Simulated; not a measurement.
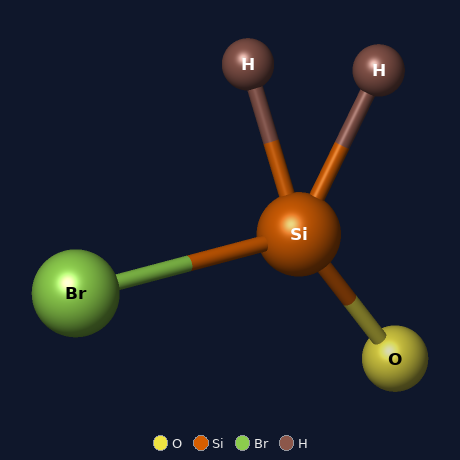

Starting geometry of the run.

The calculation was set up as follows.

```yaml
crystal:
  periodic: [false, false, false]
  atoms:
    - {symbol: O, position_ang: [-1.128944, -0.137136, -0.360009]}
    - {symbol: Si, position_ang: [0.318380, 0.328699, 0.020379]}
    - {symbol: Br, position_ang: [1.771232, -0.923453, 0.883442]}
    - {symbol: H, position_ang: [0.991000, 1.420457, 0.630335]}
    - {symbol: H, position_ang: [0.580462, 1.736463, -0.281075]}
basis:
  gaussian: {orbitals: def2-SVP}
total_charge: 1
hamiltonian: {xc: pbe, dispersion: d4}
relax: {f_tol: 0.03, max_steps: 250}
```

It was started with:

```sh
dft run in.yaml --threads 2 --pin off --events-out ev --progress --plain --max-ram 4352MiB
```

Output (its end):

```
800 factors; their error is unknown
mean field -79964.99555357 eV, -2938.6593843728 hartree, gradient 1.1e-5 eV, S^2 0.000000; 1 other end points of the search recorded, 0 dependent functions left out
the calculation of the forces begins
reference -79964.99557940 eV, -2938.6593853223 hartree; 29, 29 occupied and 45, 45 virtual orbitals, 800 factors
Total energy: -79965.09155195 eV, -2938.6629122483 hartree
Atom 0 at    -1.177150     0.028574    -0.508988 Å, force     0.012719    -0.004202     0.004217 eV/Å
Atom 1 at     0.205050    -0.132419     0.125598 Å, force     0.005254     0.007343     0.001952 eV/Å
Atom 2 at     1.904470    -1.042835     0.997066 Å, force    -0.013315     0.002249    -0.004985 eV/Å
Atom 3 at     1.148474     1.712750     0.318244 Å, force    -0.002628    -0.004337    -0.007538 eV/Å
Atom 4 at     0.451286     1.858959    -0.038848 Å, force    -0.002030    -0.001053     0.006355 eV/Å
Dipole moment:     0.220057     0.599013     0.019732 e Å
```

The run behind this (5 atoms in its input) needed 13 s on 2 threads of Intel Xeon Platinum 8259CL. The host was shared, and the program was a development build.
